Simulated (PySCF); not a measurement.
**C3H7NO2Si (SMILES [H]/N=C/C(=C)O[SiH2]O): density, localisation and related maps**

```yaml
atoms:
  - { symbol: C, position_ang: [0.3690, 2.2221, -0.5288] }
  - { symbol: C, position_ang: [0.2383, 0.9107, -0.2793] }
  - { symbol: C, position_ang: [1.4025, 0.1620, 0.2001] }
  - { symbol: N, position_ang: [1.3757, -1.0826, 0.4118] }
  - { symbol: O, position_ang: [-0.9241, 0.2972, -0.5026] }
  - { symbol: Si, position_ang: [-1.7722, -0.9660, 0.1107] }
  - { symbol: O, position_ang: [-1.0274, -2.3905, -0.0359] }
  - { symbol: H, position_ang: [-0.4645, 2.7981, -0.8874] }
  - { symbol: H, position_ang: [1.3027, 2.7334, -0.3875] }
  - { symbol: H, position_ang: [2.2889, 0.7907, 0.3438] }
  - { symbol: H, position_ang: [2.2480, -1.4872, 0.7425] }
  - { symbol: H, position_ang: [-2.0649, -0.6731, 1.5141] }
  - { symbol: H, position_ang: [-2.9063, -0.9506, -0.7930] }
  - { symbol: H, position_ang: [-0.0666, -2.3647, 0.0693] }
```

Geometry: GFN2-xTB.

All numbers below come from PBE0/pcSseg-1, SCF density, gas phase, non-relativistic in PySCF.

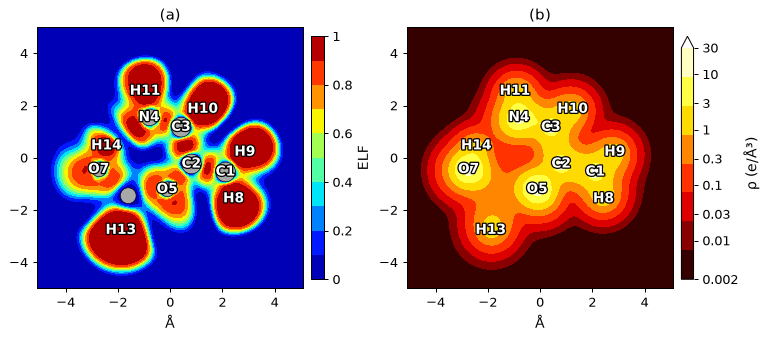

Figure 1. (a) electron localisation function; (b) total electron density on the plane of atoms C3, N4 and H11. Grey discs cover the atomic cores in the ELF map.

Describe what can be read from this map.

The plane passes through C, N, O and H nuclei.
C–N (1.26 Å): the density is about 2.8 e/Å³ at the midpoint; the ELF peaks at about 0.90 between the atoms: a multiple bond.
C–O (1.33 Å): ρ at the midpoint is about 2.4 e/Å³; the ELF peaks at about 0.90 between the atoms, as expected for a shared but strongly polarised pair.
C–C (1.34 Å): ρ is about 2.3 e/Å³ halfway; the ELF peaks at about 0.95 between the atoms (a short, multiple covalent bond).
O–H (0.97 Å): ρ is about 3.7 e/Å³ halfway; the ELF climbs to about 1 towards the hydrogen, as it does in any bond to H (a covalent bond by its length).
C–C (1.46 Å): ρ at the midpoint is about 1.9 e/Å³; the ELF peaks at about 0.95 between the atoms; localised, covalent bonding.
The ELF also peaks beside O5 and O7, away from the bonds: lone-pair regions.

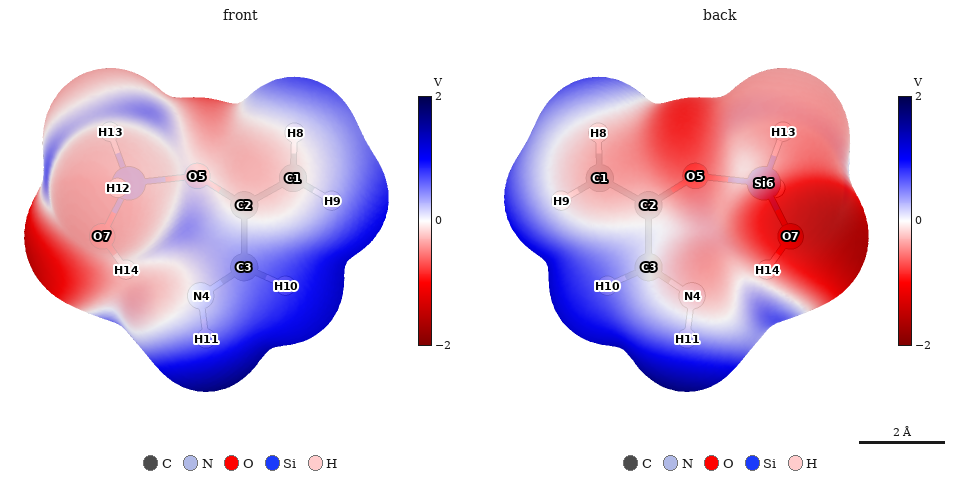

Figure 2. The molecular electrostatic potential painted on the density surface at 0.001 e/bohr³, seen from the front and from behind; the colour scale runs from red (negative) to blue (positive).

Describe the electrostatic potential map.

The most negative region (about −1.6 V) lies over O7, the most positive (about +1.7 V) over H11. O7 is a likely acceptor of a hydrogen bond.

What dipole moment does the calculation give?

Its dipole moment is 4.06 D.

Time and hardware: the PBE0/pcSseg-1 NMR shielding run behind this (14 atoms in its input) needed 46 s on one thread of Arm Neoverse N1, with a peak memory of 0.74 GiB. The host was shared with other jobs, which can slow a run.
